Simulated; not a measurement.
**Band-structure calculation, with input and output: Zn₂Bi**

Zn₂Bi (Fm-3m, 3 atoms in the cell), computed with DFT with PBE, PAW plane waves, no spin polarisation.

The structure is a generated one, with these elements put on the sites of a known structure type; it need not be a known phase. It belongs to a series of runs on one base structure; here: semilocal partner. Figures and captions count atoms from 1; the log counts them from 0 in places.

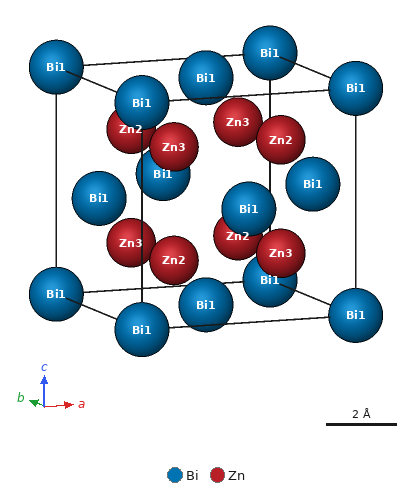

Fig. 1: The input geometry (spheres-only view of the cell 4 times as large as that of the calculation, set on its symmetry axes, seen slightly off an axis; atoms are numbered from 1 in the order of the input).

### Results in brief

| quantity | value |
| --- | --- |
| outcome | converged |
| space group (tolerance 0.01 Å) | Fm-3m (225) |
| electrons treated | 39 |
| free energy | −19033.8704 eV |
| Fermi energy | 9.005 eV |
| pressure | 3.12 GPa |
| electronic character | metal |
| largest force (length of the vector) | under 0.001 eV/Å |
| hardware | 1 thread of an x86-64 CPU, shared host |
| wall time | 28 s |
| peak memory | 0.47 GiB |

### Remarks

Spin–orbit coupling is left out, which matters for Bi.

### The input
```yaml
crystal:
  lattice:
    - [0.0, 3.325407, 3.325407]
    - [3.325407, 0.0, 3.325407]
    - [3.325407, 3.325407, 0.0]
  atoms:
    - { symbol: Bi, position: [0.0, 0.0, 0.0] }
    - { symbol: Zn, position: [0.25, 0.25, 0.25] }
    - { symbol: Zn, position: [0.75, 0.75, 0.75] }
  symmetry: { tolerance: 0.0003 }
kpoints:
  mp_grid: { grid: [9, 9, 9], shift: [0, 0, 0] }
  band_path:
    path:
      - [0.0, 0.0, 0.0]
      - [0.5, 0.0, 0.5]
      - [0.625, 0.25, 0.625]
      - [0.375, 0.375, 0.75]
      - [0.0, 0.0, 0.0]
      - [0.5, 0.5, 0.5]
      - [0.5, 0.25, 0.75]
      - [0.5, 0.0, 0.5]
    npoints: 8
magnetization:
  spin_polarized: false
scf:
  occupations: { method: fermi_dirac }
  lower_state_search: "off"
  max_iter: 200
hamiltonian:
  pseudopotentials: { kind: paw }
  xc: pbe
basis:
  ecutwfc: 420
  fft_grid_basis: typed
output:
  forces: true
  stress: true
  eigenvalues: true
  bader: true
  populations: true
  elf: true
  write_potential: true
  volumetric_format: npy
  dos:
    e_range: [-12, 8]
    de: 0.05
    projected: { site_lists: { Bi: [Bi], Zn: [Zn] } }
  write_density: true
checkpoint:
  read: saved_state
```

Run as:
```bash
dft run input.yaml --threads 1 --pin off --max-ram 2560MiB --backend cpu --events-out ev --progress --plain --runs-dir out
```

### What the program printed
```
Warning: checkpoint.read: basis.xc_grid differs: saved 1, current 2 (points along each axis for each point of the dense box; where the key is left out runs that use forces, runs that use the stress, dielectric runs by a finite field, finite-displacement phonons, runs of phonons.displacement_patterns under a GGA or a meta-GGA, phonons by method: dfpt, dielectric runs by the response, runs on support functions, runs on PAW files under a meta-GGA or a hybrid on one, runs at kind: all_electron or under a hybrid on a GGA, runs under a text's formulas of a gradient, and runs on PAW files that evaluate rPW86 or Becke's exchange or LYP's correlation can take a finer level, which can go by the root key accuracy; a number is taken as typed: the saved number, typed, holds this deck to the state's level, where the deck is accepted there); the SCF iterates at this deck's level from the saved density; a trajectory continued from that state goes on on another energy surface; basis.xc_grid: 1, typed and accepted, keeps it on the saved one
Engine: dft, x86_64-unknown-linux-gnu
Pseudopotentials: kind: paw
Pseudopotential: Bi, paw, valence charge 15, recommended cutoff 420 eV (normal), Bi.paw
Pseudopotential: Zn, paw, valence charge 12, recommended cutoff 420 eV (normal), Zn.paw
Functional definition: PBE
  parameter kappa = 0.804
  parameter beta = 0.06672455060314922
  exchange = pbe_x(kappa = kappa, mu = beta*pi^2/3)
  correlation = pbe_c(beta = beta)
Crystal: 3 atoms, lattice volume = 73.547 Å³
Basis set: ecut = 420 eV, 1459 PW (Γ), exchange–correlation on 64×64×64 points (8 copies of the dense FFT grid, shifted against one another)
Bands: 24, of which v1, the nominal top of the filled ones, is band 20 counted from 1 (19 counted from 0)
Symmetry: 48 space group operations
Space group: Fm-3m (ITA 225), of the structure as read, at distance tolerance 1.3e-3 Å
k-points: 35 of 729
Non-local potential: Bi, projectors of the file, l = 0: 2, l = 1: 2, l = 2: 2, l = 3: 2
Non-local potential: Zn, projectors of the file, l = 0: 2, l = 1: 2, l = 2: 3, l = 3: 1
PAW form: soft (Blöchl's): semilocal exchange-correlation on the pseudo side does not see the compensation charge
PAW one-centre angular grid: Bi, 590 points (default); XC on 64 Gauss nodes
PAW one-centre angular grid: Zn, 590 points (default); XC on 64 Gauss nodes
Initial density: read from a saved state, or passed on in memory by an earlier SCF of this step, an earlier step, the calling program or the single point that the run made first
Initial wavefunctions: pseudopotential atomic-orbital guess
Functional: x = pbe(κ = 0.804, μ = 0.2195149727645171), c = pbe(β = 0.06672455060314922)
iter 1 solved again at ethr=9.24e-7 eV; its pass at ethr=3.10e-3 eV (dr2=3.60e-4 eV) is discarded
SCF iter   1: F=—  HF=-19033.869897 eV  |F-HF|=—  |Δ(HF+E_count)|=         —  Δρ=8.36e-4  dr2=4.57e-4  ethr=9.24e-7  ⟨swp⟩=2.4  Hψ=5959  notcnv=0
preconditioner: auto → LDOS  [metal: Δε(μ)=0.074 eV  Ē_g=14.054 eV  σ=0.100 eV  W_gap=0.18  n_scr=14 (ndim 8)  ℏωp=27.0 eV  f_vac=0.058  D(μ)=1.29/eV (n_scr^D=8)  β→1.0]
SCF iter   2: F=—  HF=-19033.870529 eV  |F-HF|=—  |Δ(HF+E_count)|=   6.32e-4  Δρ=8.70e-4  dr2=3.22e-4  ethr=9.24e-7  ⟨swp⟩=2.0  Hψ=1582  notcnv=0
SCF iter   3: F=—  HF=-19033.870378 eV  |F-HF|=—  |Δ(HF+E_count)|=   1.51e-4  Δρ=3.17e-4  dr2=4.07e-5  ethr=8.25e-7  ⟨swp⟩=2.0  Hψ=1317  notcnv=0
SCF iter   4: F=—  HF=-19033.870379 eV  |F-HF|=—  |Δ(HF+E_count)|=   4.62e-7  Δρ=6.20e-5  dr2=2.25e-6  ethr=1.04e-7  ⟨swp⟩=2.0  Hψ=1305  notcnv=0
SCF iter   5: F=—  HF=-19033.870380 eV  |F-HF|=—  |Δ(HF+E_count)|=   1.47e-6  Δρ=1.01e-5  dr2=1.06e-7  ethr=5.77e-9  ⟨swp⟩=2.0  Hψ=1432  notcnv=0
SCF iter   6: F=-19033.870381 eV  HF=-19033.870381 eV  |F-HF|=4.73e-10  |Δ(HF+E_count)|=   1.29e-7  Δρ=3.06e-6  dr2=6.89e-9  ethr=2.56e-10  ⟨swp⟩=10.1  Hψ=6388  notcnv=0
SCF 1 converged in 6 iterations: F = -19033.870381 eV  dr2 = 6.89e-9
  greatest PAW one-centre occupation: 0.987 electrons in one spin orbital (limit 2), on the Bi atom at site 0 (counted from 0), in its partial waves of l = 2
NSCF: frozen V_eff on 57 k-points
SCF converged after 6 iterations
Free energy (F): -19033.870381 eV
Harris-Foulkes:  -19033.870381 eV  (|F-HF|=4.73e-10)
Internal energy: -19033.827584 eV  (E = F + TS)
E sigma→0 (E₀):  -19033.848982 eV
Entropy (-TS):   -0.042797 eV (-14.266 meV/atom)
Fermi energy:    9.005204 eV
--- Per-component energies (eV) ---
  E_band       = -68.447088
  E_kinetic    = 564.724274
  E_local      = -5166.062810  (includes V_loc(G=0)·N_el)
  E_nonlocal   = 1784.245719
  E_hartree    = 2035.539755
  E_xc         = -424.657642
  E_vxc        = -246.733834  (∫ρ·V_xc dr)
  E_paw        = -14316.620283  (= ΣΔE_a)
  E_vpaw       = -1075.699583  (= ΣTr[D̂ρ^β])
  E_aug_tail   = -0.001126  (compensation charges beyond the density's cutoff)
  E_ewald      = -3510.995471
  E_smearing   = -0.042797  (= −TS)
  E_closure    = 0.000000  (closes the sum)
  Σ components = -19033.870381   (vs F -19033.870381, Δ=0.00e0)
--- Forces (eV/Å), atoms counted from 1 ---
  atom   1  Bi    -0.00000000     0.00000000    -0.00000000
  atom   2  Zn    -0.00000000     0.00000000    -0.00000000
  atom   3  Zn     0.00000000     0.00000000     0.00000000
  max |Σ_I F_I| component: 1.62e-17 eV/Å
--- Stress (GPa, compression-positive) ---
        3.119007       0.000000      -0.000000
        0.000000       3.119007       0.000000
        0.000000       0.000000       3.119007
  P = ⅓ Tr σ = 3.1190 GPa (31.190 kbar)
--- Band table (eV; the first three rows and the last of 35) ---
  k-point 0: bands = ["-13.8459", "-13.8459", "-13.8459", "-13.8113", "-13.8113", "-3.2776", "1.4273", "1.4273", "1.4273", "1.5145", "1.5145", "1.7995", "1.7995", "1.7995", "1.9129", "1.9129", "7.2935", "8.8283", "8.8283", "8.8283", "9.6271", "10.6944", "10.6944", "10.6944"]
  k-point 1: bands = ["-13.8459", "-13.8454", "-13.8454", "-13.8112", "-13.8112", "-3.2024", "1.4377", "1.4377", "1.4391", "1.5263", "1.5263", "1.7887", "1.7933", "1.7933", "1.8993", "1.8993", "6.4855", "8.4872", "8.5917", "8.5917", "9.7885", "10.9933", "10.9933", "12.0106"]
  k-point 2: bands = ["-13.8458", "-13.8440", "-13.8440", "-13.8108", "-13.8108", "-2.9972", "1.4672", "1.4672", "1.4852", "1.5595", "1.5595", "1.7620", "1.7750", "1.7750", "1.8602", "1.8602", "5.1058", "7.7980", "8.1824", "8.1824", "10.8796", "11.4244", "11.4244", "13.1983"]
  k-point 34: bands = ["-13.8453", "-13.8427", "-13.8365", "-13.8120", "-13.8081", "-2.2462", "1.5364", "1.5679", "1.5765", "1.6448", "1.6653", "1.7253", "1.7454", "1.7653", "1.7807", "1.9333", "3.7739", "4.1780", "5.7446", "10.4229", "11.0181", "11.6730", "13.1456", "15.9050"]
--- Löwdin populations: 3 sites ---
  site symbol       q [e]
     0     Bi     16.2774
     1     Zn     11.1495
     2     Zn     11.1495
  spilling = 0.010859 (of n_electrons = 39.000000)
--- Bader charges: 3 sites ---
  site symbol  charge [e]  shift [e]
     0     Bi     -0.3018     0.0018
     1     Zn      0.1509     0.0009
     2     Zn      0.1509     0.0009
  estimated error of the sums over rays = 1.6e-4 e
```

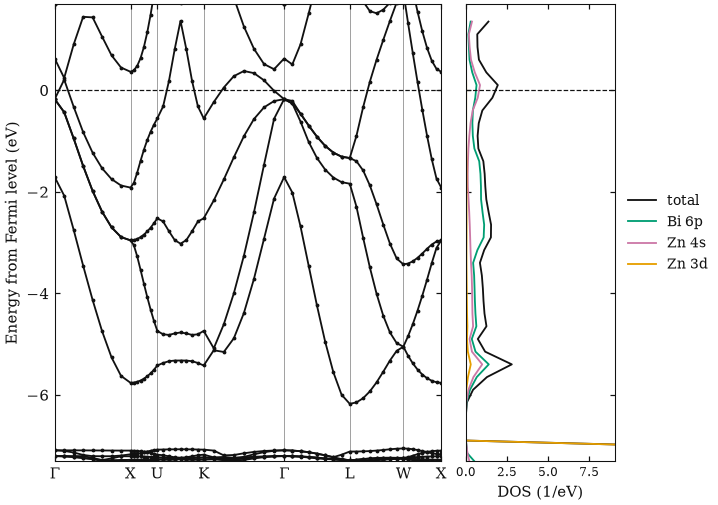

Fig. 2: Band structure along Γ–X–U–K–Γ–L–W–X and density of states (projected on Löwdin-orthogonalised atomic shells), with energies from the Fermi level. Bands cross the Fermi level: a metal at this level of theory.

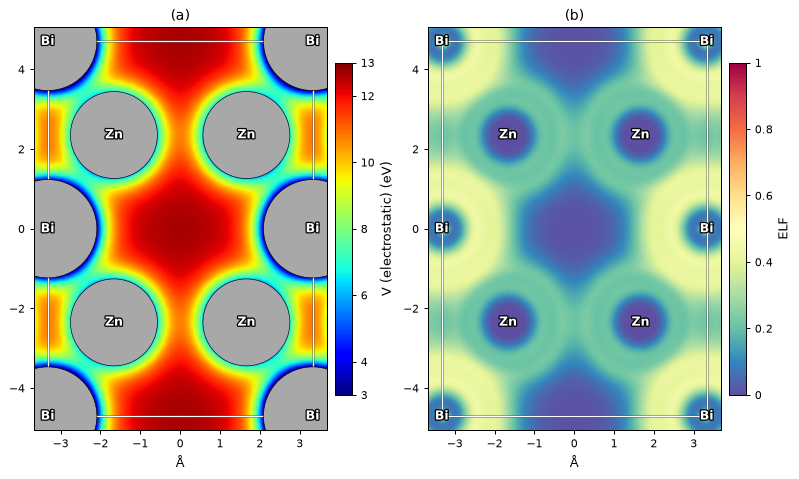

Fig. 3: (a) electrostatic potential energy of an electron; (b) electron localisation function on the (101) plane of the conventional cell. Grey discs, where drawn, cover atomic cores. The section cuts through Bi and Zn sites. Zn–Bi (2.88 Å): the ELF is about 0.40 at the midpoint, which marks metallic bonding. Outside the cores the potential energy rises away from the atoms and is highest about 2.9 Å from the nearest atoms; outside the discs it spans about 9 eV, and its zero is arbitrary. In a PAW calculation such maps are meaningful between the atoms, not at the nuclei.

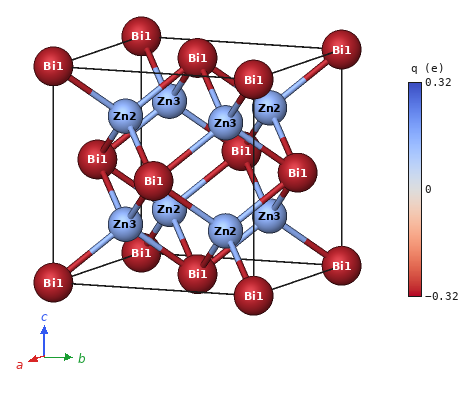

Fig. 4: Bader charges, as the colour of each atom (ball-and-stick view of the cell 4 times as large as that of the calculation, set on its symmetry axes, seen slightly off an axis; atoms are numbered from 1 in the order of the input). By element: Bi −0.30 and Zn +0.15 e.
